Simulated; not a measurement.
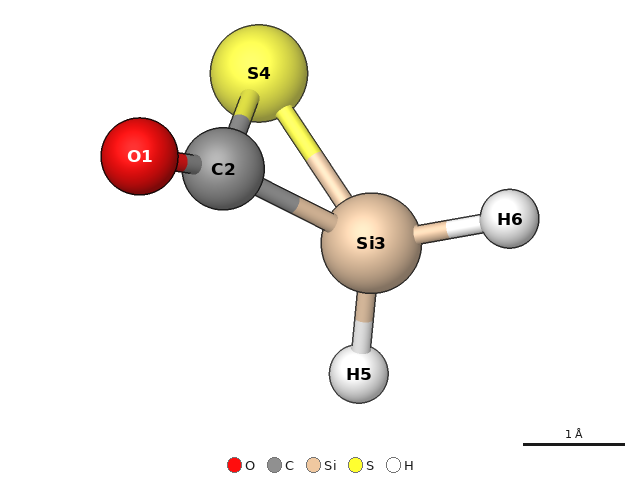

The view is orthographic, and the bar gives the scale. The computed structure is the end point of a PBE-D4/def2-SVP optimisation. No frequency run is at hand to confirm it as a minimum.

Give an XYZ file in the frame of the picture: x to the right, y up, z towards the viewer, origin at the mean of the atomic positions.

```xyz
6
CH2OSSi
O   -1.70   0.49   1.43
C   -0.87   0.37   0.59
Si   0.61  -0.37  -0.27
S   -0.51   1.32  -1.01
H    0.48  -1.68  -1.00
H    1.99  -0.13   0.26
```

Cost: the calculation behind this (6 atoms in its input) took 12 s on 2 threads of AMD EPYC 7R43. The host was shared, and the program was a development build.
